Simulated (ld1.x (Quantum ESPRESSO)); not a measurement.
**A PAW potential for Pm, from input to tests**

Do these settings give a usable potential? It is generated, then checked for transferability, scattering, ghosts and hardness.

The numbers are computed with ld1.x (Quantum ESPRESSO) 7.5 (PBE, scalar-relativistic, spin-unpolarised reference atom).

## Step 1: Settings

Typed settings, in words:

```
element                 : promethium (Pm, Z = 61)
type                    : PAW
frozen core             : [Kr] 4d10
valence charge          : 15
reference configuration : 4f5 5s2 5p6 5d0 6s2 6p0
partial waves           : 5s (bound): rcut 2.65, rcutus 2.80 bohr; 6s (bound): rcut 2.65, rcutus 2.80 bohr; 5p (bound): rcut 2.45, rcutus 2.60 bohr; 6p (bound, empty): rcut 2.45, rcutus 2.60 bohr; 5d (bound, empty): rcut 2.65, rcutus 3.05 bohr; 5d channel at 2.85 Ry: rcut 2.65, rcutus 3.05 bohr; 4f (bound): rcut 1.40, rcutus 1.80 bohr; 4f channel at 2.45 Ry: rcut 1.40, rcutus 1.80 bohr
local potential         : all-electron potential smoothed inside 1.40 bohr (lloc = -1)
core correction         : not asked for
augmentation charge     : BESSEL, radius 1.10 bohr
```

An earlier all-electron run gives the scale for the radii.

All-electron outer shells of the reference configuration (PBE, scalar-relativistic, ld1.x):

| shell | level (eV) | outermost node (bohr) | outermost maximum (bohr) |
| --- | --- | --- | --- |
| 4p | -236.70 | 0.31 | 0.58 |
| 4d | -122.76 | 0.29 | 0.60 |
| 5s | -41.87 | 0.70 | 1.29 |
| 5p | -22.67 | 0.75 | 1.46 |
| 6s | -3.54 | 1.74 | 3.72 |
| 4f | -2.15 | – | 0.64 |
| 5d | -1.80 | 0.86 | 2.20 |
| 6p | -1.22 | 2.10 | 5.02 |

## Step 2: Generation

Pm.in reads:

```
 &input
   title='Pm', zed=61., rel=1, dft='PBE', iswitch=3,
   config='[Xe] 4f5 5d0 6s2 6p0',
   nld=4, rlderiv=3.30, eminld=-5.0, emaxld=5.0, deld=0.02
 /
 &inputp
   pseudotype=3, lpaw=.true., tm=.true., lloc=-1, rcloc=1.40,
   nlcc=.false.,
   which_augfun='BESSEL', rmatch_augfun=1.10,
   file_pseudopw='Pm.UPF', file_wfcaegen='ae.wfc', file_wfcncgen='nc.wfc', file_beta='beta', file_chi='chi', file_wfcusgen='us.wfc'
 /
8
5S  1  0   2.00   0.00  2.65  2.80  0.0
6S  2  0   2.00   0.00  2.65  2.80  0.0
5P  2  1   6.00   0.00  2.45  2.60  0.0
6P  3  1   0.00   0.00  2.45  2.60  0.0
5D  3  2   0.00   0.00  2.65  3.05  0.0
5D  3  2   0.00   2.85  2.65  3.05  0.0
4F  4  3   5.00   0.00  1.40  1.80  0.0
4F  4  3   0.00   2.45  1.40  1.80  0.0
 &test
   configts(1)='4f5 5s2 5p6 5d0 6s2 6p0'
 /
```

The run is started by

```console
$ ld1.x < Pm.in > Pm.out
```

The output, Pm.out (without the banner and most projector matrices):

```text
     Program LD1 v.7.5
     --------------------------- All-electron run ----------------------------

     Pm
     scalar relativistic calculation

     atomic number is 61.00
     dft =PBE   lsd =0 sic =0 latt =0  beta=0.20 tr2=1.0E-14
     Exchange-correlation= PBE
                           (   1   4   3   4   0   0   0)
     mesh =1259 r(mesh) = 100.89962 a.u. xmin = -7.00 dx = 0.01250
     1 Ry =  13.60569312 eV, c = 137.03599908

     n l     nl                  e(Ry)          e(Ha)          e(eV)
     1 0     1S 1( 2.00)     -3309.2406     -1654.6203    -45024.5119
     2 0     2S 1( 2.00)      -538.0379      -269.0189     -7320.3782
     2 1     2P 1( 6.00)      -480.4554      -240.2277     -6536.9290
     3 0     3S 1( 2.00)      -117.3281       -58.6640     -1596.3299
     3 1     3P 1( 6.00)       -99.2502       -49.6251     -1350.3677
     4 0     4S 1( 2.00)       -23.3280       -11.6640      -317.3940
     4 1     4P 1( 6.00)       -17.3969        -8.6985      -236.6970
     3 2     3D 1(10.00)       -74.4846       -37.2423     -1013.4152
     5 0     5S 1( 2.00)        -3.0775        -1.5388       -41.8717
     5 1     5P 1( 6.00)        -1.6663        -0.8331       -22.6710
     4 2     4D 1(10.00)        -9.0225        -4.5113      -122.7576
     4 3     4F 1( 5.00)        -0.1582        -0.0791        -2.1523
     5 2     5D 1( 0.00)        -0.1325        -0.0662        -1.8027
     6 0     6S 1( 2.00)        -0.2603        -0.1302        -3.5419
     6 1     6P 1( 0.00)        -0.0897        -0.0448        -1.2198

     final scf error:  5.3E-15 reached in  32 iterations

     Etot =  -20041.139296 Ry,  -10020.569648 Ha, -272673.591103 eV

     Ekin =   21377.325812 Ry,   10688.662906 Ha,  290853.334783 eV
     Encl =  -48731.525912 Ry,  -24365.762956 Ha, -663026.186974 eV
     Eh   =    7770.315099 Ry,    3885.157549 Ha,  105720.522701 eV
     Exc  =    -457.254295 Ry,    -228.627147 Ha,   -6221.261614 eV

     normalization and overlap integrals

     s(1S/1S) =  1.000000  <r> =   0.0232  <r2> =    0.0007  r(max) =   0.0148
     s(2S/2S) =  1.000000  <r> =   0.0990  <r2> =    0.0116  r(max) =   0.0843
     s(2P/2P) =  1.000000  <r> =   0.0871  <r2> =    0.0093  r(max) =   0.0673
     s(3S/3S) =  1.000000  <r> =   0.2605  <r2> =    0.0775  r(max) =   0.2379
     s(3P/3P) =  1.000000  <r> =   0.2588  <r2> =    0.0776  r(max) =   0.2350
     s(4S/4S) =  1.000000  <r> =   0.5929  <r2> =    0.3966  r(max) =   0.5497
     s(4P/4P) =  1.000000  <r> =   0.6278  <r2> =    0.4481  r(max) =   0.5779
     s(3D/3D) =  1.000000  <r> =   0.2362  <r2> =    0.0657  r(max) =   0.1924
     s(5S/5S) =  1.000000  <r> =   1.4405  <r2> =    2.3351  r(max) =   1.2861
     s(5P/5P) =  1.000000  <r> =   1.6938  <r2> =    3.2647  r(max) =   1.4574
     s(4D/4D) =  1.000000  <r> =   0.6882  <r2> =    0.5498  r(max) =   0.6000
     s(4F/4F) =  1.000000  <r> =   1.0687  <r2> =    1.6306  r(max) =   0.6387
     s(5D/5D) =  1.000000  <r> =   3.3295  <r2> =   13.9176  r(max) =   2.2015
     s(6S/6S) =  1.000000  <r> =   4.3769  <r2> =   21.7639  r(max) =   3.7215
     s(6P/6P) =  1.000000  <r> =   6.1009  <r2> =   42.8032  r(max) =   5.0235

     ------------------------ End of All-electron run ------------------------

     --------------------- Generating PAW atomic setup --------------------

      Generating local potential from pseudized AE potential:
      Matching radius rcloc =   1.4000

      Local pseudo, rcloc= 1.404 Estimated cut-off energy=    12.57 Ry

      Computing core charge for PAW:

       r > 0.94 : true rho core
       r < 0.94 : rho core = a sin(br)/r    a=  27.26  b=   2.84

      Integrated core pseudo-charge :  11.75
      Wfc-us  5S rcutus= 2.827  Estimated cut-off energy=     7.25 Ry
      Wfc-us  6S rcutus= 2.827  Estimated cut-off energy=    14.77 Ry
      Wfc-us  5P rcutus= 2.622  Estimated cut-off energy=    12.37 Ry
      Wfc-us  6P rcutus= 2.622  Estimated cut-off energy=    22.68 Ry
      Wfc-us  5D rcutus= 3.047  Estimated cut-off energy=    12.22 Ry
      Wfc-us  5D rcutus= 3.047  Estimated cut-off energy=    11.96 Ry
      Wfc-us  4F rcutus= 1.802  Estimated cut-off energy=    49.01 Ry
      Wfc-us  4F rcutus= 1.802  Estimated cut-off energy=    43.57 Ry

     Required augmentation: BESSEL   radius:    1.100000
     Suggested rho cutoff for augmentation: 126.16 Ry

     Estimated PAW energy = -568.886062 Ryd

     The PAW screened D coefficients
     4.65251     6.21135     0.00000     0.00000     0.00000     0.00000
     0.00000     0.00000
     6.21135     5.86365     0.00000     0.00000     0.00000     0.00000
     0.00000     0.00000
     0.00000     0.00000     1.49700     1.13808     0.00000     0.00000
     0.00000     0.00000
     0.00000     0.00000     1.13808     0.56034     0.00000     0.00000
     0.00000     0.00000
     0.00000     0.00000     0.00000     0.00000     0.11231     0.10446
     0.00000     0.00000
     0.00000     0.00000     0.00000     0.00000     0.10446     0.43748
     0.00000     0.00000
     0.00000     0.00000     0.00000     0.00000     0.00000     0.00000
    -0.93341     0.21438
     0.00000     0.00000     0.00000     0.00000     0.00000     0.00000
     0.21438     0.57202

     The PAW descreened D coefficients (US)
     6.88691    -3.84814     0.00000     0.00000     0.00000     0.00000
     0.00000     0.00000
    -3.84814    -4.49865     0.00000     0.00000     0.00000     0.00000
     0.00000     0.00000
     0.00000     0.00000     3.61601    -1.63740     0.00000     0.00000
     0.00000     0.00000
     0.00000     0.00000    -1.63740    -1.38249     0.00000     0.00000
     0.00000     0.00000
     0.00000     0.00000     0.00000     0.00000     1.88041     3.81834
     0.00000     0.00000
     0.00000     0.00000     0.00000     0.00000     3.81834     3.64924
     0.00000     0.00000
     0.00000     0.00000     0.00000     0.00000     0.00000     0.00000
    15.06673     8.46648
     0.00000     0.00000     0.00000     0.00000     0.00000     0.00000
     8.46648     4.29989

     ------------------- End of pseudopotential generation -------------------

     [... the all-electron block is printed once more ...]


     Computing logarithmic derivative in   3.30487
     Computing logarithmic derivative in   3.30487
     Computing the partial wave expansion
     R is outside the sphere for l=    0 j= 0.00
     R is outside the sphere for l=    0 j= 0.00
     R is outside the sphere for l=    1 j= 0.00
     R is outside the sphere for l=    1 j= 0.00
     R is outside the sphere for l=    2 j= 0.00
     R is outside the sphere for l=    2 j= 0.00
     R is outside the sphere for l=    3 j= 0.00
     R is outside the sphere for l=    3 j= 0.00

     ---------------------- Testing the pseudopotential ----------------------

     Pm
     scalar relativistic calculation

     atomic number is 61.00   valence charge is 15.00
     dft = SLA  PW   PBX  PBC   lsd =0 sic =0 latt =0  beta=0.20 tr2=1.0E-14
     mesh =1259 r(mesh) = 100.89962 xmin = -7.00 dx = 0.01250

     n l     nl             e AE (Ry)        e PS (Ry)    De AE-PS (Ry)
     4 3     4F   1( 5.00)       -0.15819       -0.15826        0.00008
     1 0     5S   1( 2.00)       -3.07751       -3.07758        0.00007
     2 1     5P   1( 6.00)       -1.66629       -1.66635        0.00006
     3 2     5D   1( 0.00)       -0.13249       -0.13253        0.00004
     2 0     6S   1( 2.00)       -0.26032       -0.26036        0.00003
     3 1     6P   1( 0.00)       -0.08965       -0.08968        0.00002

     eps = 7.3E-15  iter = 12

     Etot =  -20041.139296 Ry,  -10020.569648 Ha, -272673.591103 eV
     Etotps =  -568.886066 Ry,    -284.443033 Ha,   -7740.089235 eV

     Ekin =     265.846012 Ry,     132.923006 Ha,    3617.019261 eV
     Encl =    -500.973999 Ry,    -250.487000 Ha,   -6816.098495 eV
     Ehrt =     123.496094 Ry,      61.748047 Ha,    1680.249960 eV
     Ecxc =    -457.254173 Ry,    -228.627087 Ha,   -6221.259962 eV

     ---------------------- End of pseudopotential test ----------------------
```

Wall time 2.1 s (1 thread of Neoverse-V2, shared host). (Generation and the later configuration tests together.)

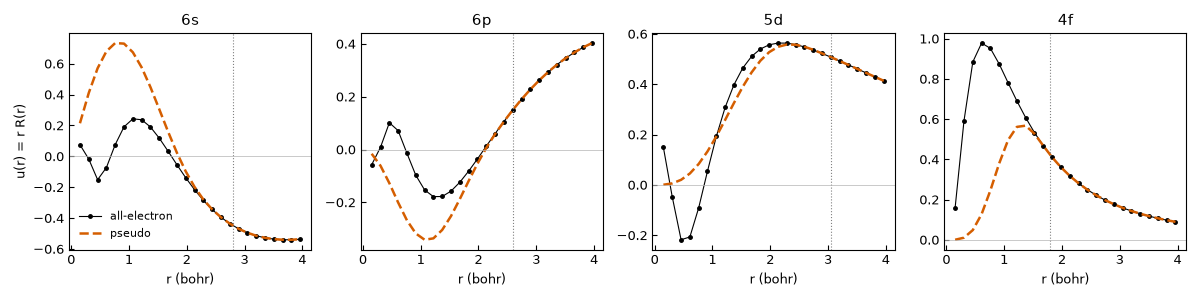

Bound waves of the atom and their pseudo partners (6s, 6p, 5d, 4f), with the matching radii dotted. The curves join 26 sampled radii, too few to resolve the innermost nodes.

## Step 3: Testing the new file in other configurations

Pm.test.in reads:

```
 &input
   title='Pm', zed=61., rel=1, dft='PBE', iswitch=2,
   config='[Xe] 4f5 5d0 6s2 6p0'
 /
 &test
   file_pseudo='Pm.UPF', nconf=8,
   configts(1)='4f5 5s2 5p6 5d0 6s2 6p0',
   configts(2)='4f5 5s2 5p6 5d0 6s1 6p0',
   configts(3)='4f5 5s2 5p6 5d0 6s0 6p0',
   configts(4)='4f4 5s2 5p6 5d0 6s0 6p0',
   configts(5)='4f5 5s2 5p6 5d0 6s1 6p1',
   configts(6)='4f4 5s2 5p6 5d0 6s2 6p0',
   configts(7)='4f5 5s2 5p6 5d0 6s1.5 6p0',
   configts(8)='4f5 5s1 5p6 5d0 6s2 6p0'
 /
```

The run is started by

```console
$ ld1.x < Pm.test.in > Pm.test.out
```

Pm.test.out, the pseudopotential blocks, each with the warnings that came before it:

```text
     ---------------------- Testing the pseudopotential ----------------------

     Pm
     scalar relativistic calculation

     atomic number is 61.00   valence charge is 15.00
     dft =SLA  PW   PBX  PBC   lsd =0 sic =0 latt =0  beta=0.20 tr2=1.0E-14
     mesh =1259 r(mesh) = 100.89962 xmin = -7.00 dx = 0.01250

     n l     nl             e AE (Ry)        e PS (Ry)    De AE-PS (Ry)
     4 3     4F   1( 5.00)       -0.15819       -0.15826        0.00008
     1 0     5S   1( 2.00)       -3.07751       -3.07758        0.00007
     2 1     5P   1( 6.00)       -1.66629       -1.66635        0.00006
     3 2     5D   1( 0.00)       -0.13249       -0.13253        0.00004
     2 0     6S   1( 2.00)       -0.26032       -0.26036        0.00003
     3 1     6P   1( 0.00)       -0.08965       -0.08968        0.00002

     eps = 7.3E-15  iter = 12

     Etot =  -20041.139296 Ry,  -10020.569648 Ha, -272673.591103 eV
     Etotps =  -568.886066 Ry,    -284.443033 Ha,   -7740.089235 eV

     Ekin =     265.846012 Ry,     132.923006 Ha,    3617.019261 eV
     Encl =    -500.973999 Ry,    -250.487000 Ha,   -6816.098495 eV
     Ehrt =     123.496094 Ry,      61.748047 Ha,    1680.249960 eV
     Ecxc =    -457.254173 Ry,    -228.627087 Ha,   -6221.259962 eV

     ---------------------- End of pseudopotential test ----------------------

     ---------------------- Testing the pseudopotential ----------------------

     Pm
     scalar relativistic calculation

     atomic number is 61.00   valence charge is 15.00
     dft =SLA  PW   PBX  PBC   lsd =0 sic =0 latt =0  beta=0.20 tr2=1.0E-14
     mesh =1259 r(mesh) = 100.89962 xmin = -7.00 dx = 0.01250

     n l     nl             e AE (Ry)        e PS (Ry)    De AE-PS (Ry)
     4 3     4F   1( 5.00)       -0.59916       -0.59563       -0.00353
     1 0     5S   1( 2.00)       -3.52342       -3.52512        0.00170
     2 1     5P   1( 6.00)       -2.11112       -2.11327        0.00215
     3 2     5D   1( 0.00)       -0.53395       -0.53538        0.00142
     2 0     6S   1( 1.00)       -0.61079       -0.61273        0.00194
     3 1     6P   1( 0.00)       -0.38764       -0.38896        0.00131

     eps = 8.2E-15  iter = 21

     Etot =  -20040.707645 Ry,  -10020.353822 Ha, -272667.718180 eV
     Etotps =  -568.453326 Ry,    -284.226663 Ha,   -7734.201506 eV
     dEtot_ae =       0.431652 Ry
     dEtot_ps =       0.432740 Ry,   Delta E=      -0.001088 Ry

     Ekin =     266.081006 Ry,     133.040503 Ha,    3620.216515 eV
     Encl =    -494.648045 Ry,    -247.324023 Ha,   -6730.029504 eV
     Ehrt =     117.120159 Ry,      58.560080 Ha,    1593.500944 eV
     Ecxc =    -457.006446 Ry,    -228.503223 Ha,   -6217.889461 eV

     ---------------------- End of pseudopotential test ----------------------

     ---------------------- Testing the pseudopotential ----------------------

     Pm
     scalar relativistic calculation

     atomic number is 61.00   valence charge is 15.00
     dft =SLA  PW   PBX  PBC   lsd =0 sic =0 latt =0  beta=0.20 tr2=1.0E-14
     mesh =1259 r(mesh) = 100.89962 xmin = -7.00 dx = 0.01250

     n l     nl             e AE (Ry)        e PS (Ry)    De AE-PS (Ry)
     4 3     4F   1( 5.00)       -1.11651       -1.11022       -0.00629  !
     1 0     5S   1( 2.00)       -4.04600       -4.04601        0.00001
     2 1     5P   1( 6.00)       -2.62929       -2.63015        0.00086
     3 2     5D   1( 0.00)       -0.99993       -1.00106        0.00113
     2 0     6S   1( 0.00)       -0.99884       -0.98849       -0.01035  !
     3 1     6P   1( 0.00)       -0.71435       -0.71674        0.00239

     eps = 1.8E-16  iter = 17

     Etot =  -20039.903542 Ry,  -10019.951771 Ha, -272656.777802 eV
     Etotps =  -567.649474 Ry,    -283.824737 Ha,   -7723.264544 eV
     dEtot_ae =       1.235755 Ry
     dEtot_ps =       1.236592 Ry,   Delta E=      -0.000837 Ry

     Ekin =     265.732671 Ry,     132.866336 Ha,    3615.477181 eV
     Encl =    -486.760171 Ry,    -243.380085 Ha,   -6622.709510 eV
     Ehrt =     110.127632 Ry,      55.063816 Ha,    1498.362762 eV
     Ecxc =    -456.749606 Ry,    -228.374803 Ha,   -6214.394976 eV

     ---------------------- End of pseudopotential test ----------------------

     BEWARE! Errors in PS-KS equations
     Warning: n=1, l=0 expected 0 nodes, found 1
     Warning: n=2, l=0 expected 1 nodes, found 4
     Warning: n=2, l=1 expected 0 nodes, found 1
     ---------------------- Testing the pseudopotential ----------------------

     Pm
     scalar relativistic calculation

     atomic number is 61.00   valence charge is 15.00
     dft =SLA  PW   PBX  PBC   lsd =0 sic =0 latt =0  beta=0.20 tr2=1.0E-14
     mesh =1259 r(mesh) = 100.89962 xmin = -7.00 dx = 0.01250

     n l     nl             e AE (Ry)        e PS (Ry)    De AE-PS (Ry)
     4 3     4F   1( 4.00)       -2.32653       -1.78733       -0.53919  !
     1 0     5S   1( 2.00)       -5.09144       -4.70854       -0.38290  !
     2 1     5P   1( 6.00)       -3.60435       -3.60435        0.00000
     3 2     5D   1( 0.00)       -1.78589       -1.78589        0.00000
     2 0     6S   1( 0.00)       -1.59068       -1.59068        0.00000
     3 1     6P   1( 0.00)       -1.22427       -1.22427        0.00000

     eps = 4.9E-15  iter = 12

     Etot =  -20038.198647 Ry,  -10019.099323 Ha, -272633.581524 eV
     Etotps =  -469.063655 Ry,    -234.531828 Ha,   -6381.936146 eV
     dEtot_ae =       2.940650 Ry
     dEtot_ps =      99.822411 Ry,   Delta E=     -96.881761 Ry

     Ekin =     -38.192536 Ry,     -19.096268 Ha,    -519.635922 eV
     Encl =       0.000000 Ry,       0.000000 Ha,       0.000000 eV
     Ehrt =       0.000000 Ry,       0.000000 Ha,       0.000000 eV
     Ecxc =    -430.871119 Ry,    -215.435560 Ha,   -5862.300224 eV

     ---------------------- End of pseudopotential test ----------------------

     ---------------------- Testing the pseudopotential ----------------------

     Pm
     scalar relativistic calculation

     atomic number is 61.00   valence charge is 15.00
     dft =SLA  PW   PBX  PBC   lsd =0 sic =0 latt =0  beta=0.20 tr2=1.0E-14
     mesh =1259 r(mesh) = 100.89962 xmin = -7.00 dx = 0.01250

     n l     nl             e AE (Ry)        e PS (Ry)    De AE-PS (Ry)
     4 3     4F   1( 5.00)       -0.24844       -0.24605       -0.00239
     1 0     5S   1( 2.00)       -3.17138       -3.17197        0.00059
     2 1     5P   1( 6.00)       -1.75910       -1.75996        0.00086
     3 2     5D   1( 0.00)       -0.20158       -0.20193        0.00035
     2 0     6S   1( 1.00)       -0.31078       -0.31138        0.00060
     3 1     6P   1( 1.00)       -0.13099       -0.13116        0.00018

     eps = 6.4E-15  iter = 17

     Etot =  -20040.964074 Ry,  -10020.482037 Ha, -272671.207083 eV
     Etotps =  -568.710434 Ry,    -284.355217 Ha,   -7737.699644 eV
     dEtot_ae =       0.175222 Ry
     dEtot_ps =       0.175632 Ry,   Delta E=      -0.000409 Ry

     Ekin =     266.063816 Ry,     133.031908 Ha,    3619.982628 eV
     Encl =    -499.760121 Ry,    -249.880061 Ha,   -6799.582843 eV
     Ehrt =     122.184587 Ry,      61.092294 Ha,    1662.406001 eV
     Ecxc =    -457.198716 Ry,    -228.599358 Ha,   -6220.505430 eV

     ---------------------- End of pseudopotential test ----------------------
```

4 tests gave no usable energy difference (4f4 5s2 5p6 5d0 6s0 6p0; 4f4 5s2 5p6 5d0 6s2 6p0; 4f5 5s2 5p6 5d0 6s1.5 6p0; 4f5 5s1 5p6 5d0 6s2 6p0); the test run stopped with "negative rho".

Excitation and ionisation energies from 4f5 5s2 5p6 5d0 6s2 6p0, with the error of the potential.

```csv
valence configuration,charge,ΔE all-electron (eV),error AE − PS (meV)
4f5 5s2 5p6 5d0 6s1 6p0,+1,5.873,-15
4f5 5s2 5p6 5d0 6s0 6p0,+2,16.813,-11
4f5 5s2 5p6 5d0 6s1 6p1,0,2.384,-5.6
```

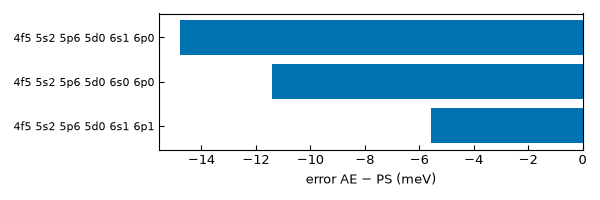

Error of the potential in each test configuration.

## Step 4: Does it scatter like the atom?

Taken from the files of the generation run. The phase is arctan(r·u′/u) with u = r·R, unwrapped, with energies in Ry. A pole is an energy at which the radial function vanishes at the test radius. The pseudo phase is shifted by a multiple of π to meet the all-electron one at the reference energy. Levels narrower than the energy grid can be missing from the poles. Left out: s, p, where the overlap operator is not positive , so their phases aren't trusted. The last column is the largest difference on the grid between −1 and +1 Ry.

```tsv
channel	radius (bohr)	reference (Ry)	poles AE	poles PS	window around the reference with phases within 0.05 rad (Ry)	largest difference near zero (rad)
d	3.31	-0.13	0.44, 4.72	0.44, 4.49	the whole range	0.005
f	3.31	-0.16	-0.13, 2.77	-0.13, 2.77	the whole range	0.001
```

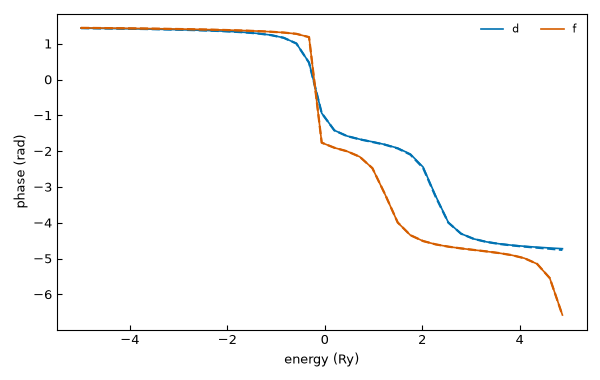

All-electron (solid) and pseudo (dashed) phases against energy.

## Step 5: Cutoff and ghost test in a Bessel basis

This step uses the generator's waves and projectors in a separate script. Basis: spherical Bessel functions vanishing at 20 bohr, q² up to the cutoff; potential fixed at the reference.

No cutoffs are read. The overlap operator is not positive in s, p (lowest eigenvalue -0.231), so the test is not defined there. The ghost test is not conclusive.

## Step 6: Summary of results

| quantity | value |
| --- | --- |
| cutoffs | not determined |
| bound ghosts | not determined |
| largest test error (AE − PS) | -15 meV, for 4f5 5s2 5p6 5d0 6s1 6p0 (4 tests unsolved) |
| largest phase difference near zero energy, channels read | 0.005 rad |
| lowest eigenvalue of the overlap (Bessel basis) | -0.231 (p) |

What this shows: The overlap operator is not positive definite in s, p, so a plane-wave run would break down once the basis is large enough. By total energies transferability is good where solved: the largest error is 15 meV on 5.9 eV, for 4f5 5s2 5p6 5d0 6s1 6p0. The test run broke off, so later configurations gave nothing; the verdict rests on few tests. No cutoffs are read. Ghosts could not be judged. Near zero energy the phases of the channels with partial waves that could be evaluated agree within 0.005 rad.
